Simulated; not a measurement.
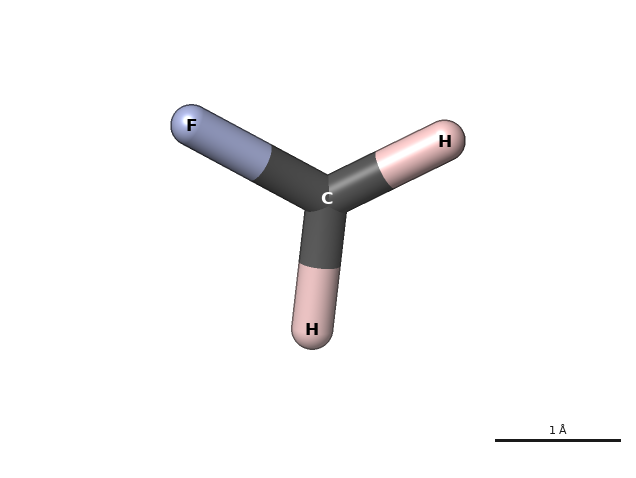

Every bond is drawn as one stick, whatever its order.

The species is neutral and a spin doublet.

Description:

Formula CH₂F. It is an open-shell species.

The parts below concern this one geometry. Atoms keep their numbers from picture to picture. Computed geometry: PBE0-D4/def2-TZVP optimisation. No frequency run is at hand to confirm it as a minimum.

**Shape**

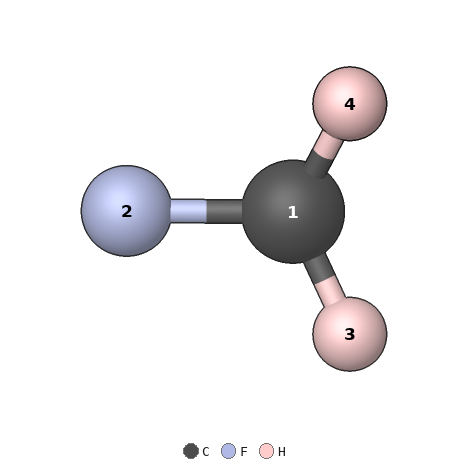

No frequency run is at hand to confirm it as a minimum.

Give the bond lengths.

```json
{"bond": "C1–F2", "length (Å)": "1.331"}
{"bond": "C1–H3", "length (Å)": "1.082"}
{"bond": "C1–H4", "length (Å)": "1.082"}
```

**Dipole moment**

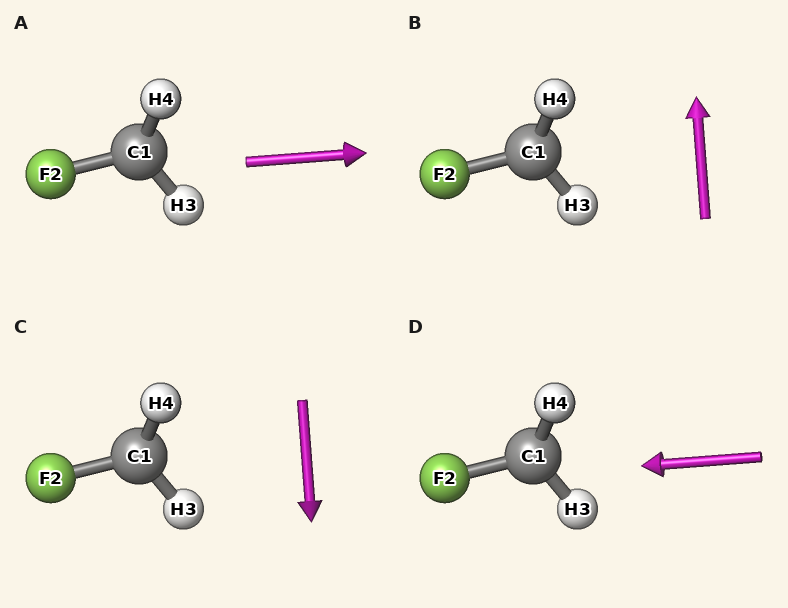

The same molecule four times, each with an arrow. No frequency run is at hand to confirm it as a minimum. Method: UKS PBE0-D4/def2-TZVP.

Which arrow points along the dipole moment, from the negative to the positive end?

A. The dipole moment is 1.30 D; it points from the side of F2 to the side of H3, H4 (the outermost atoms at the two ends).

**Electronic properties**

No frequency run is at hand to confirm it as a minimum. Properties computed with UKS PBE0-D4/def2-TZVPP.

Give the ⟨S²⟩ of the determinant at this level.

0.754.

What is the HOMO energy (Kohn–Sham orbital)?

−6.41 eV.

**Charges**

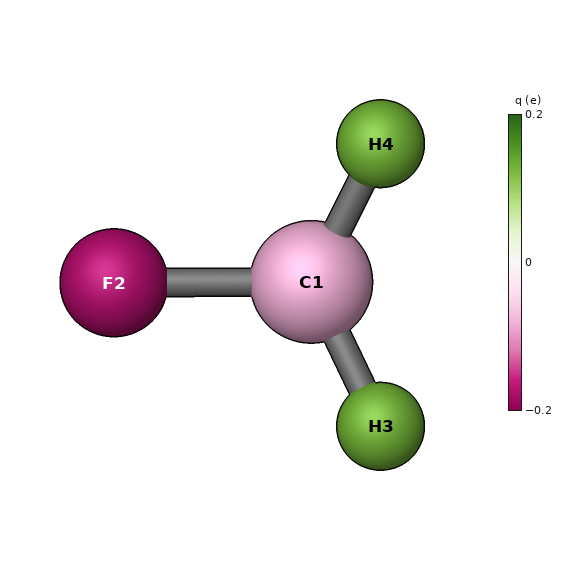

Atoms are coloured by their Mulliken charges. No frequency run is at hand to confirm it as a minimum. Method: UKS PBE0-D4/def2-TZVP.

List the Mulliken charges.

| atom | value (e) |
| --- | --- |
| C1 | −0.09 |
| F2 | −0.17 |
| H3 | 0.13 |
| H4 | 0.13 |

Mulliken values depend strongly on the basis set and can even reverse the polarity of a bond.

Wall-clock times with 4 atoms in the input: PBE0-D4/def2-TZVPP, 0.7 s; PBE0-D4/def2-TZVP, 3.8 s. They ran on 2 threads of Arm Neoverse V2. Launch command: `dft run in.yaml --threads 2 --pin off --events-out ev --progress --plain --max-ram 4352MiB`. Each time covers all that its run computed. The hosts were shared with other jobs. The program was a development build.
